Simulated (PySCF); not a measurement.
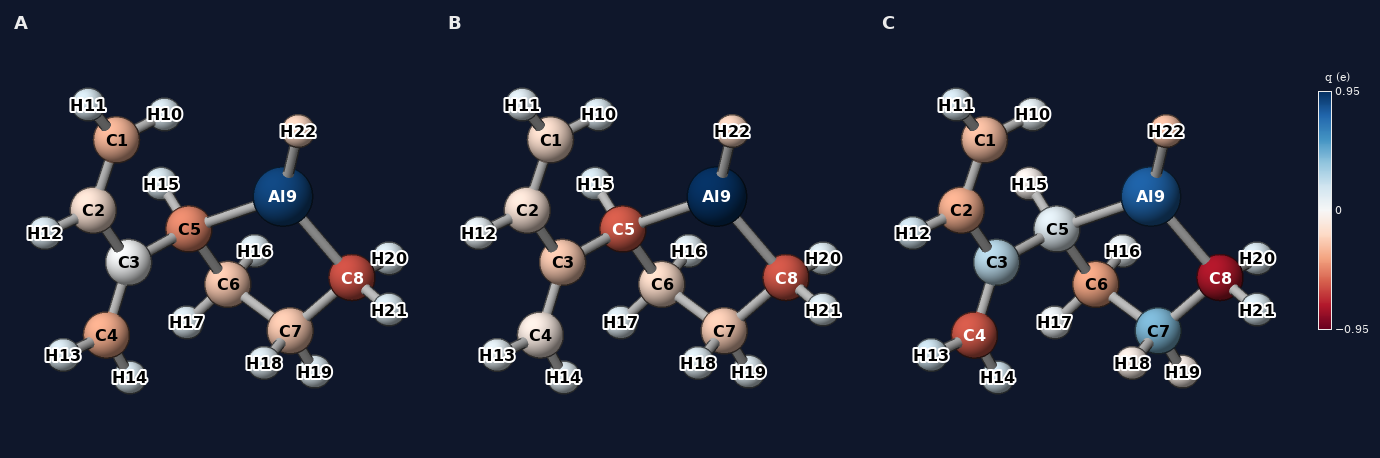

Atomic charges of one calculation by 3 schemes, on one colour scale. The geometry was computed by an optimisation with GFN2-xTB. No frequency run is at hand to confirm it as a minimum. Method: PBE0/pcSseg-1 (PySCF 2.14.0).

Question: The schemes are ESP-fitted, IAO, Mulliken. Which panel shows which?

Answer: A IAO, B Mulliken, C ESP-fitted.

List the charges (e), one line for each set of equivalent atoms.

| atom | IAO | Mulliken | ESP-fitted |
| --- | --- | --- | --- |
| C1 | −0.31 | −0.16 | −0.28 |
| C2 | −0.14 | −0.12 | −0.34 |
| C3 | 0.02 | −0.25 | 0.26 |
| C4 | −0.35 | −0.08 | −0.59 |
| C5 | −0.45 | −0.58 | 0.11 |
| C6 | −0.25 | −0.18 | −0.37 |
| C7 | −0.25 | −0.23 | 0.43 |
| C8 | −0.61 | −0.59 | −0.76 |
| Al9 | 0.86 | 0.94 | 0.77 |
| H10 | 0.14 | 0.14 | 0.08 |
| H11 | 0.16 | 0.12 | 0.16 |
| H12 | 0.15 | 0.09 | 0.18 |
| H13 | 0.14 | 0.10 | 0.19 |
| H14 | 0.14 | 0.11 | 0.18 |
| H15 | 0.15 | 0.15 | −0.04 |
| H16 | 0.12 | 0.11 | 0.08 |
| H17 | 0.13 | 0.12 | 0.05 |
| H18 | 0.12 | 0.12 | −0.07 |
| H19 | 0.13 | 0.12 | −0.06 |
| H20 | 0.14 | 0.13 | 0.15 |
| H21 | 0.14 | 0.13 | 0.14 |
| H22 | −0.20 | −0.20 | −0.28 |

The geometry is semi-empirical. Around Al such bond lengths and angles can be off by a tenth of an ångström or more and by several degrees, and values that hang on the shape move with them.

The PBE0/pcSseg-1 NMR shielding run behind this (22 atoms in its input) needed 56 s on one thread of Arm Neoverse V1, with a peak memory of 0.99 GiB. The host was shared with other jobs.
